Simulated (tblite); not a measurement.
C₅H₁₁GeO (charge −1): saddle-point search

System: C₅H₁₁GeO, charge −1.
Method: GFN2-xTB saddle search (eigenvector following) and harmonic vibrations, gas phase (tblite 0.8.0).

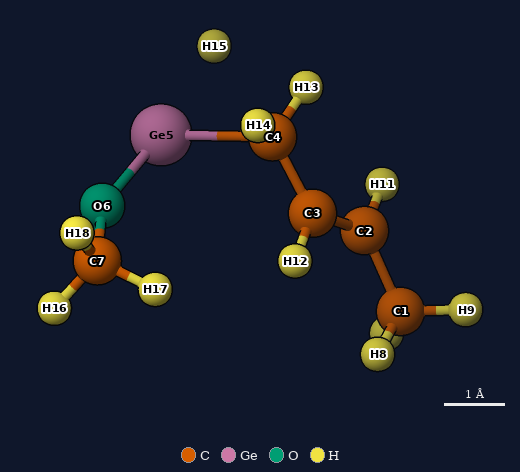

Fig. 1: The starting structure (ball-and-stick view, seen at an oblique angle; atoms are numbered from 1 in the order of the input). Sticks mark near contacts. Bond lengths as drawn: C–C 1.33 to 1.50 Å, C–Ge 2.16 Å, C–H 1.08 to 1.10 Å, C–O 1.38 Å and Ge–O 1.93 Å.

### Input file
```
{"job": {"xc": "GFN2-xTB", "basis": "xTB", "kind": "saddle"}, "charge": -1, "multiplicity": 1}
C     -2.752044     0.938942    -0.562489
C     -1.910139     0.036260     0.287913
C     -0.631455     0.260385     0.596434
C      0.232583    -0.642925     1.342408
Ge     1.244504    -1.994514    -0.010026
O      2.478333    -0.718834    -0.758848
C      2.925060     0.565779    -0.975134
H     -2.171046     1.793210    -0.909313
H     -3.617966     1.314958    -0.008363
H     -3.132387     0.405450    -1.437376
H     -2.393173    -0.861497     0.650418
H     -0.162306     1.163770     0.209068
H     -0.322375    -1.303174     2.002468
H      1.012233    -0.110900     1.893518
H      0.025762    -3.649449     0.810063
H      3.268073     0.679125    -2.016677
H      2.135723     1.309582    -0.799578
H      3.770620     0.813832    -0.314484
```

The first line tells a small driver script what to run in tblite; the rest is the geometry in Å.

Command:
```bash
OMP_NUM_THREADS=1 python <driver script> task.json out
```

### The program's output
```
step      E/eV     max force
  0    -611.78692   0.0367
  1    -611.79039   0.1279
  2    -611.78960   0.0459
  3    -611.79079   0.0278
  4    -611.79171   0.0601
  5    -611.79120   0.0147
  6    -611.79176   0.0132
  7    -611.79239   0.0506
  8    -611.79207   0.0108
  9    -611.79246   0.0172
 10    -611.79283   0.0228
 11    -611.79321   0.0164
 12    -611.79373   0.0258
 13    -611.79425   0.0326
 14    -611.79479   0.0318
 15    -611.79552   0.0381
 16    -611.79625   0.0354
 17    -611.79706   0.0729
 18    -611.79666   0.0248
 19    -611.79720   0.0287
 20    -611.79773   0.0323
 21    -611.79824   0.0291
 22    -611.79879   0.0534
 23    -611.79939   0.0389
 24    -611.79993   0.0482
 25    -611.79900   0.1454
 26    -611.80019   0.0261
 27    -611.80038   0.0289
 28    -611.80052   0.0082
 29    -611.80042   0.0660
 30    -611.80056   0.0046
 31    -611.80061   0.0083
 32    -611.80063   0.0110
 33    -611.80063   0.0124
 34    -611.80061   0.0227
 35    -611.80063   0.0055
 36    -611.80064   0.0000
lowest wavenumbers (cm-1): -237.6 15.6 49.8 71.1 86.4 107.6
```

### Trajectory as extended XYZ (Å, eV, eV/Å), 12 frames, from step=0 to step=36
```
18
Properties=species:S:1:pos:R:3:forces:R:3 step=0 energy=-611.78692
C    -2.7520    0.9389   -0.5625    0.0010  -0.0010   0.0000
C    -1.9101    0.0363    0.2879   -0.0060  -0.0050  -0.0060
C    -0.6315    0.2604    0.5964    0.0100  -0.0050  -0.0050
C     0.2326   -0.6429    1.3424    0.0030  -0.0050  -0.0060
Ge    1.2445   -1.9945   -0.0100    0.0060  -0.0040   0.0020
O     2.4783   -0.7188   -0.7588   -0.0240   0.0100  -0.0230
C     2.9251    0.5658   -0.9751   -0.0030   0.0050  -0.0010
H    -2.1710    1.7932   -0.9093   -0.0010   0.0020   0.0030
H    -3.6180    1.3150   -0.0084    0.0010  -0.0040   0.0030
H    -3.1324    0.4055   -1.4374   -0.0010   0.0050  -0.0030
H    -2.3932   -0.8615    0.6504    0.0010  -0.0020  -0.0050
H    -0.1623    1.1638    0.2091    0.0020  -0.0070  -0.0060
H    -0.3224   -1.3032    2.0025    0.0020  -0.0020  -0.0020
H     1.0122   -0.1109    1.8935    0.0010  -0.0030  -0.0030
H     0.0258   -3.6494    0.8101   -0.0110   0.0010   0.0350
H     3.2681    0.6791   -2.0167    0.0070   0.0180   0.0040
H     2.1357    1.3096   -0.7996    0.0110   0.0190   0.0080
H     3.7706    0.8138   -0.3145   -0.0020  -0.0220   0.0060
18
Properties=species:S:1:pos:R:3:forces:R:3 step=3 energy=-611.79079
C    -2.7405    0.9245   -0.5685    0.0020  -0.0030   0.0030
C    -1.8929    0.0247    0.2792   -0.0030  -0.0010  -0.0020
C    -0.6174    0.2598    0.5914    0.0040   0.0000   0.0000
C     0.2511   -0.6343    1.3444    0.0020   0.0000   0.0000
Ge    1.2309   -1.9950   -0.0116   -0.0010   0.0000   0.0010
O     2.4351   -0.7169   -0.7996    0.0030   0.0270  -0.0060
C     2.9061    0.5671   -0.9676   -0.0020  -0.0100   0.0060
H    -2.1666    1.7867   -0.9071    0.0030   0.0060  -0.0010
H    -3.6109    1.2882   -0.0137   -0.0040  -0.0010   0.0030
H    -3.1137    0.3946   -1.4483   -0.0010  -0.0030  -0.0060
H    -2.3691   -0.8769    0.6407    0.0000  -0.0030  -0.0010
H    -0.1534    1.1644    0.2009    0.0010   0.0000  -0.0010
H    -0.3001   -1.2866    2.0151    0.0020   0.0020  -0.0020
H     1.0337   -0.0950    1.8844   -0.0010  -0.0010  -0.0020
H    -0.0355   -3.6123    0.8233   -0.0030   0.0010   0.0060
H     3.2329    0.7221   -2.0090    0.0000   0.0020   0.0030
H     2.1407    1.3228   -0.7416    0.0040  -0.0070   0.0070
H     3.7697    0.7621   -0.3124   -0.0050  -0.0090  -0.0090
18
Properties=species:S:1:pos:R:3:forces:R:3 step=6 energy=-611.79176
C    -2.7368    0.9190   -0.5732   -0.0010   0.0010  -0.0010
C    -1.8860    0.0206    0.2727    0.0010  -0.0010   0.0000
C    -0.6143    0.2650    0.5937   -0.0010   0.0000  -0.0010
C     0.2566   -0.6269    1.3469    0.0010   0.0010   0.0000
Ge    1.2226   -1.9928   -0.0113   -0.0010   0.0000   0.0000
O     2.4257   -0.7195   -0.8073    0.0010   0.0080  -0.0010
C     2.9012    0.5635   -0.9652    0.0010   0.0020   0.0010
H    -2.1711    1.7932   -0.8954   -0.0030  -0.0030   0.0010
H    -3.6180    1.2640   -0.0229    0.0020  -0.0020  -0.0020
H    -3.0937    0.3948   -1.4635    0.0010   0.0010   0.0020
H    -2.3559   -0.8878    0.6255    0.0010   0.0010  -0.0010
H    -0.1555    1.1755    0.2105   -0.0010  -0.0010   0.0000
H    -0.2928   -1.2779    2.0201    0.0010   0.0010   0.0000
H     1.0401   -0.0862    1.8839    0.0000   0.0010  -0.0010
H    -0.0552   -3.5994    0.8320   -0.0010   0.0010   0.0010
H     3.1905    0.7392   -2.0146   -0.0050   0.0020   0.0090
H     2.1518    1.3203   -0.6932    0.0100  -0.0080   0.0030
H     3.7909    0.7355   -0.3389   -0.0050  -0.0040  -0.0100
18
Properties=species:S:1:pos:R:3:forces:R:3 step=9 energy=-611.79246
C    -2.7384    0.9139   -0.5753   -0.0010   0.0010  -0.0010
C    -1.8834    0.0181    0.2690    0.0010   0.0000   0.0000
C    -0.6143    0.2701    0.5943   -0.0010   0.0000  -0.0010
C     0.2599   -0.6194    1.3468    0.0000   0.0000   0.0000
Ge    1.2154   -1.9897   -0.0134   -0.0010   0.0000   0.0000
O     2.4237   -0.7224   -0.8104    0.0010   0.0040   0.0000
C     2.9037    0.5595   -0.9620    0.0020   0.0060   0.0010
H    -2.1803    1.7969   -0.8866   -0.0020  -0.0030   0.0000
H    -3.6270    1.2445   -0.0281    0.0020  -0.0010  -0.0020
H    -3.0835    0.3930   -1.4722    0.0000   0.0010   0.0020
H    -2.3472   -0.8953    0.6169    0.0010   0.0010   0.0000
H    -0.1605    1.1849    0.2154   -0.0010   0.0000   0.0000
H    -0.2870   -1.2696    2.0229    0.0000   0.0010   0.0000
H     1.0446   -0.0771    1.8804    0.0000   0.0010  -0.0010
H    -0.0706   -3.5891    0.8342   -0.0010   0.0010   0.0000
H     3.1625    0.7504   -2.0168   -0.0060   0.0020   0.0130
H     2.1687    1.3172   -0.6548    0.0140  -0.0100   0.0010
H     3.8135    0.7142   -0.3603   -0.0080  -0.0030  -0.0120
18
Properties=species:S:1:pos:R:3:forces:R:3 step=13 energy=-611.79425
C    -2.7516    0.9019   -0.5774    0.0000  -0.0010   0.0000
C    -1.8875    0.0161    0.2683    0.0010   0.0000   0.0000
C    -0.6173    0.2756    0.5829   -0.0010   0.0000  -0.0010
C     0.2651   -0.6051    1.3368    0.0000   0.0010   0.0000
Ge    1.2079   -1.9840   -0.0218   -0.0010   0.0000   0.0000
O     2.4336   -0.7272   -0.8087    0.0020   0.0070   0.0000
C     2.9206    0.5536   -0.9446    0.0040   0.0130   0.0000
H    -2.2003    1.7864   -0.8964   -0.0010  -0.0010  -0.0010
H    -3.6396    1.2301   -0.0284    0.0000   0.0000   0.0000
H    -3.0973    0.3737   -1.4697    0.0000  -0.0010   0.0000
H    -2.3447   -0.8965    0.6260    0.0000   0.0010   0.0000
H    -0.1691    1.1887    0.1931   -0.0010  -0.0010  -0.0010
H    -0.2755   -1.2504    2.0226    0.0010   0.0010   0.0000
H     1.0522   -0.0562    1.8599    0.0000   0.0010  -0.0010
H    -0.0984   -3.5694    0.8241   -0.0010   0.0010   0.0000
H     3.1017    0.7854   -2.0078   -0.0070   0.0000   0.0280
H     2.2236    1.3078   -0.5507    0.0250  -0.0200  -0.0060
H     3.8766    0.6697   -0.4082   -0.0200  -0.0010  -0.0180
18
Properties=species:S:1:pos:R:3:forces:R:3 step=16 energy=-611.79625
C    -2.7721    0.8852   -0.5764    0.0000  -0.0010   0.0000
C    -1.8941    0.0142    0.2702    0.0010   0.0000   0.0000
C    -0.6217    0.2832    0.5666   -0.0020   0.0000  -0.0010
C     0.2729   -0.5856    1.3209    0.0000   0.0010   0.0000
Ge    1.1964   -1.9751   -0.0375   -0.0010   0.0000   0.0010
O     2.4479   -0.7336   -0.8086    0.0020   0.0090   0.0010
C     2.9465    0.5449   -0.9218    0.0030   0.0130   0.0010
H    -2.2309    1.7715   -0.9074   -0.0010  -0.0020  -0.0010
H    -3.6586    1.2106   -0.0232    0.0000   0.0000   0.0000
H    -3.1202    0.3462   -1.4612    0.0000  -0.0010   0.0010
H    -2.3420   -0.8968    0.6435    0.0010   0.0020   0.0000
H    -0.1812    1.1930    0.1604   -0.0010  -0.0010  -0.0010
H    -0.2580   -1.2240    2.0207    0.0010   0.0020  -0.0010
H     1.0642   -0.0277    1.8284   -0.0010   0.0000  -0.0010
H    -0.1384   -3.5407    0.8046    0.0000   0.0010   0.0000
H     3.0529    0.8241   -1.9835   -0.0040   0.0000   0.0290
H     2.2948    1.2905   -0.4426    0.0250  -0.0230  -0.0100
H     3.9417    0.6201   -0.4533   -0.0230   0.0010  -0.0180
18
Properties=species:S:1:pos:R:3:forces:R:3 step=19 energy=-611.79720
C    -2.7821    0.8770   -0.5758    0.0000  -0.0010   0.0000
C    -1.8976    0.0134    0.2715    0.0010   0.0000   0.0000
C    -0.6241    0.2866    0.5588   -0.0010   0.0000  -0.0010
C     0.2762   -0.5762    1.3134    0.0000   0.0010   0.0000
Ge    1.1912   -1.9703   -0.0448   -0.0010   0.0000   0.0000
O     2.4546   -0.7360   -0.8086    0.0010   0.0070   0.0000
C     2.9596    0.5407   -0.9109    0.0030   0.0110   0.0010
H    -2.2455    1.7635   -0.9137   -0.0010  -0.0020  -0.0010
H    -3.6675    1.2020   -0.0206    0.0000   0.0000   0.0000
H    -3.1320    0.3321   -1.4564    0.0000  -0.0010   0.0010
H    -2.3412   -0.8963    0.6528    0.0010   0.0020   0.0000
H    -0.1871    1.1944    0.1442   -0.0010  -0.0020  -0.0010
H    -0.2501   -1.2114    2.0195    0.0010   0.0010  -0.0010
H     1.0690   -0.0141    1.8136   -0.0010   0.0000  -0.0010
H    -0.1574   -3.5262    0.7944    0.0000   0.0010   0.0000
H     3.0297    0.8441   -1.9687   -0.0030  -0.0010   0.0250
H     2.3325    1.2800   -0.3910    0.0200  -0.0190  -0.0080
H     3.9718    0.5967   -0.4778   -0.0190   0.0010  -0.0140
18
Properties=species:S:1:pos:R:3:forces:R:3 step=22 energy=-611.79879
C    -2.8002    0.8626   -0.5756    0.0000   0.0000  -0.0020
C    -1.9054    0.0138    0.2759    0.0020   0.0000   0.0000
C    -0.6277    0.2899    0.5403   -0.0030   0.0000  -0.0020
C     0.2819   -0.5615    1.2973    0.0000   0.0010   0.0000
Ge    1.1849   -1.9633   -0.0585   -0.0010   0.0000   0.0010
O     2.4688   -0.7395   -0.8065    0.0020   0.0130   0.0000
C     2.9822    0.5352   -0.8872    0.0050   0.0210   0.0000
H    -2.2669    1.7415   -0.9379   -0.0020  -0.0030   0.0000
H    -3.6772    1.1997   -0.0144    0.0010   0.0000  -0.0010
H    -3.1629    0.3012   -1.4404    0.0000   0.0010   0.0030
H    -2.3446   -0.8884    0.6794    0.0010   0.0030  -0.0010
H    -0.1942    1.1889    0.1032   -0.0020  -0.0030   0.0000
H    -0.2368   -1.1893    2.0158    0.0010   0.0020  -0.0010
H     1.0774    0.0088    1.7839   -0.0010   0.0000  -0.0010
H    -0.1882   -3.5026    0.7731    0.0000   0.0010   0.0000
H     2.9786    0.8880   -1.9326    0.0010  -0.0070   0.0470
H     2.4053    1.2564   -0.2879    0.0330  -0.0330  -0.0260
H     4.0251    0.5586   -0.5279   -0.0390   0.0060  -0.0190
18
Properties=species:S:1:pos:R:3:forces:R:3 step=26 energy=-611.80019
C    -2.8360    0.8402   -0.5676    0.0020  -0.0010  -0.0010
C    -1.9227    0.0152    0.2876    0.0040   0.0010   0.0000
C    -0.6379    0.2939    0.5108   -0.0040  -0.0010  -0.0010
C     0.2883   -0.5391    1.2689   -0.0010   0.0010   0.0010
Ge    1.1773   -1.9491   -0.0843    0.0000   0.0010   0.0010
O     2.4958   -0.7422   -0.8027    0.0010   0.0080   0.0020
C     3.0286    0.5259   -0.8531    0.0020   0.0080   0.0020
H    -2.3091    1.7042   -0.9725   -0.0010  -0.0020   0.0000
H    -3.6968    1.1996    0.0049    0.0000   0.0000   0.0000
H    -3.2234    0.2523   -1.4035    0.0010   0.0010   0.0020
H    -2.3540   -0.8732    0.7281    0.0020   0.0030  -0.0010
H    -0.2112    1.1773    0.0367   -0.0020  -0.0030   0.0010
H    -0.2164   -1.1567    2.0059    0.0010   0.0020  -0.0010
H     1.0873    0.0445    1.7338   -0.0020  -0.0010  -0.0010
H    -0.2346   -3.4632    0.7273    0.0010   0.0010   0.0000
H     2.9597    0.9351   -1.8742    0.0030  -0.0020   0.0190
H     2.5111    1.2237   -0.1778    0.0140  -0.0170  -0.0140
H     4.0939    0.5115   -0.5682   -0.0200   0.0030  -0.0080
18
Properties=species:S:1:pos:R:3:forces:R:3 step=29 energy=-611.80042
C    -2.8665    0.8196   -0.5613    0.0020  -0.0010   0.0020
C    -1.9369    0.0149    0.2956   -0.0010   0.0000   0.0000
C    -0.6495    0.3000    0.4911    0.0010   0.0000   0.0000
C     0.2914   -0.5173    1.2488    0.0000   0.0000   0.0000
Ge    1.1689   -1.9327   -0.1038   -0.0020  -0.0010   0.0010
O     2.5157   -0.7428   -0.7995    0.0040   0.0150   0.0030
C     3.0717    0.5157   -0.8285    0.0090   0.0260   0.0040
H    -2.3493    1.6766   -0.9923    0.0020   0.0030  -0.0020
H    -3.7193    1.1877    0.0172   -0.0020   0.0010   0.0030
H    -3.2647    0.2131   -1.3784   -0.0010  -0.0030  -0.0030
H    -2.3580   -0.8660    0.7599    0.0000   0.0000   0.0000
H    -0.2316    1.1745   -0.0069    0.0000   0.0000   0.0000
H    -0.2013   -1.1283    1.9995    0.0000   0.0000   0.0000
H     1.0914    0.0775    1.6973   -0.0010  -0.0010   0.0000
H    -0.2761   -3.4248    0.6894    0.0010   0.0000   0.0000
H     2.9447    0.9742   -1.8239    0.0120  -0.0140   0.0520
H     2.6150    1.1920   -0.0882    0.0310  -0.0370  -0.0450
H     4.1541    0.4661   -0.6161   -0.0550   0.0120  -0.0130
18
Properties=species:S:1:pos:R:3:forces:R:3 step=32 energy=-611.80063
C    -2.8469    0.8289   -0.5713    0.0000   0.0000   0.0000
C    -1.9283    0.0157    0.2895    0.0010   0.0000   0.0000
C    -0.6421    0.2962    0.5002   -0.0010   0.0000   0.0000
C     0.2888   -0.5283    1.2620    0.0000   0.0000   0.0000
Ge    1.1726   -1.9418   -0.0895    0.0000   0.0000   0.0000
O     2.5024   -0.7416   -0.7994    0.0010   0.0020  -0.0010
C     3.0460    0.5221   -0.8376    0.0020   0.0040  -0.0010
H    -2.3220    1.6860   -0.9931    0.0000   0.0000   0.0000
H    -3.7032    1.1978    0.0017    0.0000   0.0000   0.0000
H    -3.2406    0.2286   -1.3952    0.0000   0.0000   0.0000
H    -2.3570   -0.8666    0.7444    0.0000   0.0000   0.0000
H    -0.2173    1.1727    0.0120    0.0000   0.0000   0.0000
H    -0.2120   -1.1410    2.0058    0.0000   0.0000   0.0000
H     1.0879    0.0610    1.7194    0.0000   0.0000   0.0000
H    -0.2543   -3.4454    0.7146    0.0000   0.0000   0.0000
H     2.8985    0.9800   -1.8288    0.0020  -0.0040   0.0100
H     2.5965    1.1924   -0.0904    0.0050  -0.0040  -0.0060
H     4.1309    0.4833   -0.6442   -0.0100   0.0020  -0.0020
18
Properties=species:S:1:pos:R:3:forces:R:3 step=36 energy=-611.80064
C    -2.8387    0.8323   -0.5762    0.0000   0.0000   0.0000
C    -1.9247    0.0161    0.2866    0.0000   0.0000   0.0000
C    -0.6392    0.2949    0.5036    0.0000   0.0000   0.0000
C     0.2876   -0.5324    1.2674    0.0000   0.0000   0.0000
Ge    1.1742   -1.9454   -0.0830    0.0000   0.0000   0.0000
O     2.4971   -0.7413   -0.7988    0.0000   0.0000   0.0000
C     3.0356    0.5244   -0.8406    0.0000   0.0000   0.0000
H    -2.3110    1.6897   -0.9939    0.0000   0.0000   0.0000
H    -3.6969    1.2011   -0.0059    0.0000   0.0000   0.0000
H    -3.2299    0.2344   -1.4031    0.0000   0.0000   0.0000
H    -2.3564   -0.8666    0.7378    0.0000   0.0000   0.0000
H    -0.2114    1.1720    0.0191    0.0000   0.0000   0.0000
H    -0.2165   -1.1455    2.0085    0.0000   0.0000   0.0000
H     1.0862    0.0549    1.7284    0.0000   0.0000   0.0000
H    -0.2458   -3.4532    0.7255    0.0000   0.0000   0.0000
H     2.8713    0.9855   -1.8273    0.0000   0.0000   0.0000
H     2.5955    1.1904   -0.0843    0.0000   0.0000   0.0000
H     4.1231    0.4888   -0.6641    0.0000   0.0000   0.0000
```

### Key numbers

- outcome: converged
- total energy: −611.8006 eV
- point group: C1
- hardware: 1 CPU thread, shared host
- wall time: 21 s
- peak memory: 0.2 GiB

Hardware: one thread of AMD EPYC. The machine was shared with other jobs.
